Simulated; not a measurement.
## Wannier-function calculation, with input and output: TlSbO2

The run: Wannier-function calculation of TlSbO2 (4 atoms in the cell). Method and program: maximally localised Wannier functions of PBE bands, plane waves, PAW, no spin polarisation.

The structure was built on a prototype by a generator; it need not be a known phase. The geometry comes from this level: r2SCAN. It belongs to a series of runs on one base structure; here: anion p.

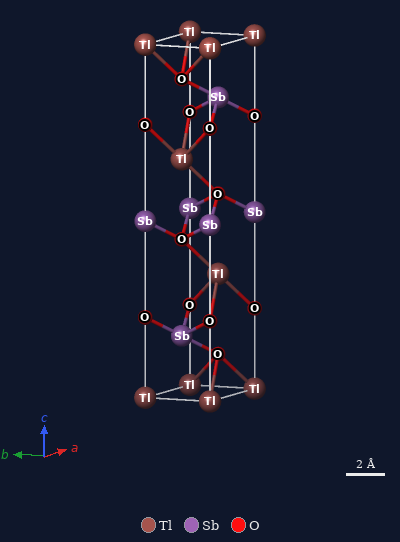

Fig. 1: The structure as given in the input (ball-and-stick view of the cell 3 times as large as that of the calculation, set on its symmetry axes, seen at an oblique angle). An atom can appear more than once, as a periodic image.

### The input
```yaml
crystal:
  lattice:
    - [1.7581217919, 1.0150520898, 6.4759405577]
    - [-1.7581217919, 1.0150520898, 6.4759405577]
    - [0.0, -2.0301041796, 6.4759405577]
  atoms:
    - { symbol: Tl, position: [1.0, 0.0, 0.0] }
    - { symbol: Sb, position: [0.5, 0.5, 0.5] }
    - { symbol: O, position: [0.2271237171, 0.2271237171, 0.2271237171] }
    - { symbol: O, position: [0.7728762829, 0.7728762829, 0.7728762829] }
kpoints:
  mp_grid: { grid: [6, 6, 6] }
  band_path:
    path:
      - [[0.0, 0.0, 0.0], [0.5, 0.5, 0.5], [0.8169546233549, 0.1830453766451, 0.5]]
      - [[0.5, -0.1830453766451, 0.1830453766451], [0.5, 6.108645671021e-17, 3.244081359473e-17], [0.0, 0.0, 0.0], [0.3415226883226, -0.3415226883226, 1.900887608812e-17]]
      - [[0.6584773116774, 2.568319631933e-17, 0.3415226883226], [0.5, -1.550391670211e-16, 0.5], [0.0, 0.0, 0.0]]
    npoints: 10
hamiltonian:
  xc: pbe
scf:
  occupations: { method: fermi_dirac, width: 0.02 }
  n_extra_bands: 6
output:
  forces: false
  stress: false
  eigenvalues: true
  wannier:
    kmesh: [6, 6, 6]
    projections: [{ species: O, l: p, shell: 2 }, { species: Sb, l: p, shell: 5 }]
    minimise: true
    write_hr: true
    conv_tol: 1.0e-08
    max_iter: 3000
  write_density: true
  write_potential: true
  elf: true
  volumetric_format: npy
```

### File wannier.win
```
! dft wannier90 interface
! projections by site (counted from 0) and shell: 2 2P, 3 2P, 1 5P
! states of the run's bands (counted from 1): combinations of 14-26
! their least projectability: 0.3862
num_bands = 9
num_wann  = 9
num_iter  = 2000
conv_tol = 1e-8
conv_window = 5
guiding_centres = true
write_hr = true

begin unit_cell_cart
Ang
       1.7581217918812828       1.0150520898108062             6.4759405577
      -1.7581217918812828       1.0150520898108062             6.4759405577
                      0.0      -2.0301041796216124             6.4759405577
end unit_cell_cart

begin atoms_frac
Tl                       1.0                      0.0                      0.0
Sb                       0.5                      0.5                      0.5
O               0.2271237171             0.2271237171             0.2271237171
O               0.7728762829             0.7728762829             0.7728762829
end atoms_frac

mp_grid = 6 6 6
```

Hardware: 4 threads of Arm Neoverse V2, 24 GiB of memory available, shared host.

Command:
```bash
dft run input.yaml --threads 4 --pin off --max-ram 3686MiB --backend cpu --events-out ev --progress --plain --runs-dir out
```

### Log
```
basis.fft_grid_basis auto: the FFT boxes are laid along the combinations [[1, -1, 0], [0, 1, 0], [0, -1, 1]] of the cell's own vectors, 3.516, 6.787 and 3.516 Å long. The dense box has 24×48×24 points. Along the cell's own vectors, as sized, it would have 48×48×48, 4.00 times as many. Of the 12 symmetry operations that the crystal satisfies within crystal.symmetry.tolerance (time reversal apart; of a slab, those that keep its plane) the dense box along the cell's own vectors carries 12, and the one as laid loses 8 of those. basis.fft_grid_basis: typed keeps the cell's own vectors: state it where this run's energies or levels are differenced outside the engine with another run's, or held beside a run that keeps those vectors. Those combinations have planes normal to reciprocal vector 3, as the cell's own vectors have. Each planar average written beside output.write_density, output.write_potential has a row for each plane of the box: 24. The volumetric files lie along those combinations, not along the cell's own vectors: a cube or XSF file states them, and fields.json those of NumPy files.
scf.n_extra_bands = 6 over 20 filled bands (N_el = 40.0): the run solves 26 bands
Engine: dft, aarch64-unknown-linux-gnu
Pseudopotentials: kind: paw
Pseudopotential: Tl, paw, valence charge 13, recommended cutoff 420 eV (normal), Tl.paw
Pseudopotential: Sb, paw, valence charge 15, recommended cutoff 420 eV (normal), Sb.paw
Pseudopotential: O, paw, valence charge 6, recommended cutoff 420 eV (normal), O.paw
Functional definition: PBE
  parameter kappa = 0.804
  parameter beta = 0.06672455060314922
  exchange = pbe_x(kappa = kappa, mu = beta*pi^2/3)
  correlation = pbe_c(beta = beta)
Crystal: 4 atoms, lattice volume = 69.341 Å³
Basis set: ecut = 420 eV, 1329 PW (Γ), FFT grids on a1−a2, a2, −a2+a3
Bands: 26, of which v1, the nominal top of the filled ones, is band 20 counted from 1 (19 counted from 0)
Symmetry: 12 space group operations
Space group: R-3m (ITA 166), of the structure as read, at distance tolerance 4.1e-5 Å
k-points: 32 of 216
Non-local potential: Tl, projectors of the file, l = 0: 2, l = 1: 2, l = 2: 2, l = 3: 1
Non-local potential: Sb, projectors of the file, l = 0: 2, l = 1: 2, l = 2: 2, l = 3: 2
Non-local potential: O, projectors of the file, l = 0: 2, l = 1: 2, l = 2: 1
PAW form: soft (Blöchl's): semilocal exchange-correlation on the pseudo side does not see the compensation charge
PAW one-centre angular grid: Tl, 590 points (default); XC on 64 Gauss nodes
PAW one-centre angular grid: Sb, 590 points (default); XC on 64 Gauss nodes
PAW one-centre angular grid: O, 110 points (default); XC on 64 Gauss nodes
Initial density: superposition of atomic densities (neutral atoms: chi_scale 0, normalization atom), corrected by the library's trained network
Initial wavefunctions: pseudopotential atomic-orbital guess
Functional: x = pbe(κ = 0.804, μ = 0.2195149727645171), c = pbe(β = 0.06672455060314922)
SCF iter   1: F=—  HF=-19061.571955 eV  |F-HF|=—  |Δ(HF+E_count)|=         —  Δρ=2.10e-3  dr2=3.57e-3  ethr=1.77e-3  ⟨swp⟩=6.8  Hψ=4178  notcnv=0  defer=1
preconditioner: auto → Kerker (q_TF=auto, 2.489 Å⁻¹)  [metal: Δε(μ)=0.039 eV  Ē_g=12.638 eV  σ=0.020 eV  W_gap=0.45  n_scr=22 (ndim 8)  ℏωp=24.4 eV  f_vac=0.000  D(μ)=1.61/eV (n_scr^D=4)]
SCF iter   2: F=—  HF=-19061.571711 eV  |F-HF|=—  |Δ(HF+E_count)|=   2.44e-4  Δρ=1.12e-3  dr2=1.06e-3  ethr=8.94e-6  ⟨swp⟩=2.1  Hψ=1505  notcnv=0  defer=27
SCF iter   3: F=—  HF=-19061.571808 eV  |F-HF|=—  |Δ(HF+E_count)|=   9.73e-5  Δρ=2.92e-4  dr2=1.61e-4  ethr=2.64e-6  ⟨swp⟩=1.5  Hψ=866  notcnv=0  defer=27
SCF iter   4: F=—  HF=-19061.571793 eV  |F-HF|=—  |Δ(HF+E_count)|=   1.49e-5  Δρ=1.22e-4  dr2=4.88e-5  ethr=4.02e-7  ⟨swp⟩=2.1  Hψ=1436  notcnv=0  defer=27
SCF iter   5: F=—  HF=-19061.571780 eV  |F-HF|=—  |Δ(HF+E_count)|=   1.35e-5  Δρ=4.99e-5  dr2=5.52e-6  ethr=1.22e-7  ⟨swp⟩=2.2  Hψ=1030  notcnv=0  defer=27
SCF iter   6: F=—  HF=-19061.571779 eV  |F-HF|=—  |Δ(HF+E_count)|=   6.96e-7  Δρ=1.55e-5  dr2=2.76e-7  ethr=1.38e-8  ⟨swp⟩=2.2  Hψ=1076  notcnv=0  defer=27
SCF iter   7: F=-19061.571779 eV  HF=-19061.571779 eV  |F-HF|=3.64e-9  |Δ(HF+E_count)|=   1.70e-8  Δρ=5.30e-6  dr2=1.66e-8  ethr=2.50e-10  ⟨swp⟩=6.8  Hψ=2657  notcnv=0
SCF 1 converged in 7 iterations: F = -19061.571779 eV  dr2 = 1.66e-8
  greatest PAW one-centre occupation: 0.997 electrons in one spin orbital (limit 2), on the Sb atom at site 1 (counted from 0), in its partial waves of l = 2
NSCF: frozen V_eff on 73 k-points
NSCF: frozen V_eff on 35 k-points
the Wannier pass solved 35 of the 216 points of its mesh, and has the states at the others by symmetry: states obtained by the crystal's operations at points that were solved too leave a residual of 3.63e-13 eV (read by the count's bands and the next), within 8.33e-6 eV
NSCF: frozen V_eff on 35 k-points
the Wannier pass solved 35 of the 216 points of its mesh, and has the states at the others by symmetry: states obtained by the crystal's operations at points that were solved too leave a residual of 2.96e-13 eV (read by the count's bands and the next), within 8.33e-6 eV
SCF converged after 7 iterations
Free energy (F): -19061.571779 eV
Harris-Foulkes:  -19061.571779 eV  (|F-HF|=3.64e-9)
Internal energy: -19061.569850 eV  (E = F + TS)
E sigma→0 (E₀):  -19061.570815 eV
Entropy (-TS):   -0.001929 eV (-0.482 meV/atom)
Fermi energy:    10.175713 eV
--- Per-component energies (eV) ---
  E_band       = -137.092221
  E_kinetic    = 886.656453
  E_local      = -3037.060929  (includes V_loc(G=0)·N_el)
  E_nonlocal   = 774.541961
  E_hartree    = 1247.954417
  E_xc         = -517.770134
  E_vxc        = -427.531781  (∫ρ·V_xc dr)
  E_paw        = -15050.085740  (= ΣΔE_a)
  E_vpaw       = -829.614182  (= ΣTr[D̂ρ^β])
  E_aug_tail   = 0.004705  (compensation charges beyond the density's cutoff)
  E_ewald      = -3365.810583
  E_smearing   = -0.001929  (= −TS)
  E_closure    = 0.000000  (closes the sum)
  Σ components = -19061.571779   (vs F -19061.571779, Δ=0.00e0)
--- Band table (eV; the first three rows and the last of 32) ---
  k-point 0: bands = ["-19.2656", "-19.2297", "-19.2297", "-19.2101", "-19.2101", "-8.6927", "-7.5796", "-1.1306", "-1.0859", "-1.0859", "-0.7720", "-0.7720", "1.6955", "3.1846", "6.9600", "6.9755", "6.9755", "7.2467", "7.2467", "9.8005", "10.0710", "14.6576", "14.6576", "16.2233", "19.8363", "19.8363"]
  k-point 1: bands = ["-19.2596", "-19.2308", "-19.2230", "-19.2210", "-19.2065", "-8.5096", "-7.5068", "-1.1414", "-1.0195", "-0.9906", "-0.8250", "-0.7885", "1.7334", "3.0485", "5.7886", "6.5197", "7.3225", "7.3658", "7.5274", "9.6699", "11.0159", "14.2949", "15.0231", "15.9626", "16.6391", "18.5185"]
  k-point 2: bands = ["-19.2581", "-19.2410", "-19.2243", "-19.2215", "-19.1874", "-8.0718", "-7.3918", "-1.2329", "-0.9522", "-0.8376", "-0.8263", "-0.7873", "1.2020", "3.8782", "4.5972", "5.9383", "7.1041", "7.3316", "7.9915", "9.5451", "11.9766", "12.5889", "14.4783", "15.5815", "15.5939", "17.0929"]
  k-point 31: bands = ["-19.2656", "-19.2297", "-19.2297", "-19.2101", "-19.2101", "-8.6569", "-7.6312", "-1.1269", "-1.0863", "-1.0863", "-0.7718", "-0.7718", "2.0626", "2.6640", "7.0197", "7.0197", "7.1906", "7.1906", "7.6653", "8.6424", "11.2513", "14.5290", "14.8387", "14.8387", "19.0640", "19.0640"]
Wannier search: line search 1 of at most 3000: gauge-dependent spread (as the search counts it) 1.2351274 Å², largest recent change 3.1e-1 Å² and fall left 5.5e-4 Å² against conv_tol 1.0e-8 Å², 0 stops escaped
WARN: [file] 60 periodic images of 56 elements of H(R) lie 4.88e-4 to 1.95e-3 Å beyond their element's nearest image, near the 9.77e-4 Å window within which an element is shared among its images; whether they share it moves the interpolated H(k) by 1.6e-2 eV (Frobenius norm, root mean square over the Brillouin zone); at the model's own mesh points H(k) does not change
```

### File rho_z.tsv
```
# z_ang	rho[e/angstrom^3]
# format = dft-planar-average/11
# lattice	1.758121792	1.015052090	6.475940558
# lattice	-1.758121792	1.015052090	6.475940558
# lattice	0.000000000	-2.030104180	6.475940558
# sites	4
# site	81	1.758121792	1.015052090	6.475940558
# site	51	0.000000000	0.000000000	9.713910837
# site	8	0.000000000	0.000000000	4.412519074
# site	8	0.000000000	0.000000000	15.015302600
0.000000	6.050811e-1
0.282779	5.998277e-1
0.565557	5.895034e-1
0.848336	5.801839e-1
1.131115	5.689386e-1
1.413893	5.501073e-1
1.696672	5.235314e-1
1.979451	4.984765e-1
2.262229	4.944053e-1
2.545008	5.326779e-1
2.827787	6.136492e-1
3.110565	6.998721e-1
3.393344	7.371540e-1
3.676122	6.998721e-1
3.958901	6.136492e-1
4.241680	5.326779e-1
4.524458	4.944053e-1
4.807237	4.984765e-1
5.090016	5.235314e-1
5.372794	5.501073e-1
5.655573	5.689386e-1
5.938352	5.801839e-1
6.221130	5.895034e-1
6.503909	5.998277e-1
```

### File v_z.tsv
```
# z_ang	v_es[eV]	v_tot[eV]
# format = dft-planar-average/11
# xc	pbe
# density_cutoff_ev	1680
# datasets	Tl=:simpson_from_first_knot:soft	Sb=:simpson_from_first_knot:soft	O=:simpson_from_first_knot:soft
# lattice	1.758121792	1.015052090	6.475940558
# lattice	-1.758121792	1.015052090	6.475940558
# lattice	0.000000000	-2.030104180	6.475940558
# sites	4
# site	81	1.758121792	1.015052090	6.475940558
# site	51	0.000000000	0.000000000	9.713910837
# site	8	0.000000000	0.000000000	4.412519074
# site	8	0.000000000	0.000000000	15.015302600
0.000000	5.742141e0	-5.191879e0
0.282779	5.447134e0	-5.493195e0
0.565557	4.955786e0	-5.981013e0
0.848336	4.560217e0	-6.328349e0
1.131115	4.295869e0	-6.492831e0
1.413893	4.277560e0	-6.372107e0
1.696672	4.565406e0	-5.928007e0
1.979451	5.079292e0	-5.264557e0
2.262229	5.646361e0	-4.564307e0
2.545008	6.191888e0	-3.899722e0
2.827787	6.759418e0	-3.219235e0
3.110565	7.179345e0	-2.704883e0
3.393344	7.282741e0	-2.563270e0
3.676122	7.179345e0	-2.704883e0
3.958901	6.759418e0	-3.219235e0
4.241680	6.191888e0	-3.899722e0
4.524458	5.646361e0	-4.564307e0
4.807237	5.079292e0	-5.264557e0
5.090016	4.565406e0	-5.928007e0
5.372794	4.277560e0	-6.372107e0
5.655573	4.295869e0	-6.492831e0
5.938352	4.560217e0	-6.328349e0
6.221130	4.955786e0	-5.981013e0
6.503909	5.447134e0	-5.493195e0
```

### File wannier.spreads.toml
```
omega_i_ang2 = 23.36496386822045
omega_d_ang2 = 0.018333720460073918
omega_od_ang2 = 1.2153628526108817
omega_total_ang2 = 24.598660441291404
least_projectability = 0.38615739580577046
b_vectors_match_mmn = true
n_iter = 76
converged = true
rejected_fitted_steps = 1

[[wannier]]
r = [-0.018891577685501756, 0.03576469609618556, 15.073775265037591]
spread = 1.8239494135859786

[[wannier]]
r = [0.0404126175642937, 0.0012516025185443458, 4.354025485000409]
spread = 1.8241329057745688

[[wannier]]
r = [-0.04039978348033341, -0.0016549912191427764, 4.354005075991172]
spread = 1.8243935640899025

[[wannier]]
r = [0.018570936296957163, -0.03589649168596922, 15.073837107949563]
spread = 1.8245709743160035

[[wannier]]
r = [-0.000054837216825819266, -0.00009349951604523957, 4.50750173241635]
spread = 1.998320185086257

[[wannier]]
r = [-0.00009323187685812981, -0.00017028070231281327, 14.92032016403099]
spread = 1.9983279607767201

[[wannier]]
r = [-0.00000295807505813679, -0.000002511694930758856, 9.71391129581133]
spread = 4.218648065000991

[[wannier]]
r = [0.000023020040886122423, 0.000013163195394556262, 9.713754900420863]
spread = 4.542953650307069

[[wannier]]
r = [0.000005361189050207325, 0.000030943867354327045, 9.714066416677552]
spread = 4.54336372235359

[[curvature_check]]
after_line_search = 11
omega_tilde_before_ang2 = 1.2337009960771919
krylov_steps = 39
lowest_ritz_value_ang2 = -3.208429356438473e-5
residual_ang2 = 1.3946177224215361e-15
settled = true
first_negative_step = 7
curvature_along_ang2 = -2.3472292707316672e-5
angle_rad = 0.07916093692584182
omega_tilde_after_ang2 = 1.2337009196036262
outcome = "escaped"

[[curvature_check]]
after_line_search = 41
omega_tilde_before_ang2 = 1.2336976941996687
krylov_steps = 41
lowest_ritz_value_ang2 = -1.3732114354374889e-5
residual_ang2 = 1.8829942625469047e-16
settled = true
first_negative_step = 10
curvature_along_ang2 = -1.3763909918592176e-5
angle_rad = 0.054278807538991704
omega_tilde_after_ang2 = 1.2336976394363308
outcome = "escaped"

[[curvature_check]]
after_line_search = 61
omega_tilde_before_ang2 = 1.2336969258268202
krylov_steps = 40
lowest_ritz_value_ang2 = -4.289256729444382e-6
residual_ang2 = 3.161713918245961e-15
settled = true
first_negative_step = 15
curvature_along_ang2 = -4.28925672944438e-6
angle_rad = 0.06527665988024006
omega_tilde_after_ang2 = 1.2336967677430728
outcome = "escaped"

[[curvature_check]]
after_line_search = 76
omega_tilde_before_ang2 = 1.2336965730709557
krylov_steps = 40
lowest_ritz_value_ang2 = 4.252832459151115e-6
residual_ang2 = 9.629307877491644e-15
settled = true
outcome = "no-negative-curvature"
```

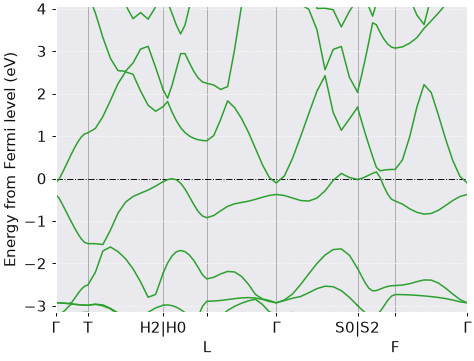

Fig. 2: Band structure along Γ–T–H2|H0–L–Γ–S0|S2–F–Γ, with energies from the Fermi level. Bands cross the Fermi level: a metal at this level of theory.

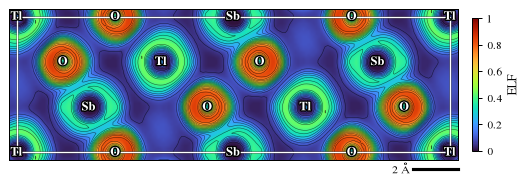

Fig. 3: ELF on the (110) plane of the conventional cell. Atoms in the plane: Tl, Sb and O. Sb–O (2.35 Å): the ELF is about 0.25 at the midpoint. Core electrons are frozen (PAW), so the fields are smoothed inside the atomic spheres.

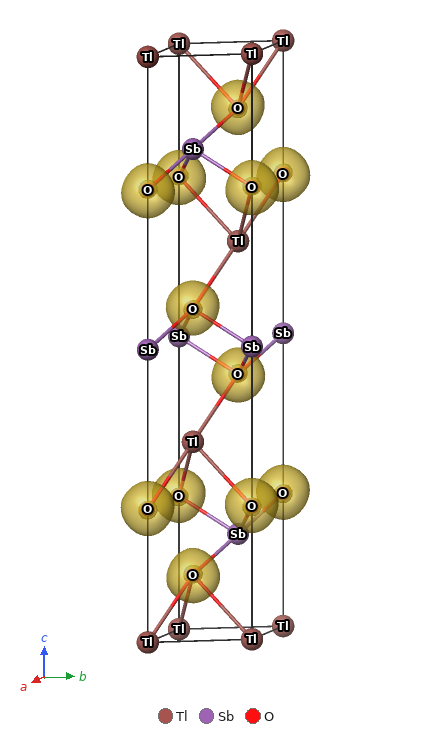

Fig. 4: Isosurface of the ELF at 0.65 (yellow), seen slightly off an axis. Only the valence region is drawn (cores and ρ < 0.01 e/Å³ removed). Sticks mark near contacts. The outline is the cell set on symmetry axes. Along the contacts the grid gives the following. Sb–O (2.35 Å): the ELF is about 0.25 at the midpoint.

### Key numbers

```json
{"quantity": "outcome", "value": "converged"}
{"quantity": "space group (tolerance 0.01 Å)", "value": "R-3m (166)"}
{"quantity": "electrons treated", "value": "40"}
{"quantity": "free energy", "value": "−19061.5718 eV"}
{"quantity": "total spread of the Wannier functions", "value": "24.599 Å²"}
{"quantity": "Fermi energy", "value": "10.176 eV"}
{"quantity": "band gap", "value": "none (metallic)"}
{"quantity": "wall time", "value": "5.1 s (CPU time 19 s)"}
{"quantity": "peak memory", "value": "0.44 GiB"}
```

Spin–orbit coupling is left out, which matters for Tl.
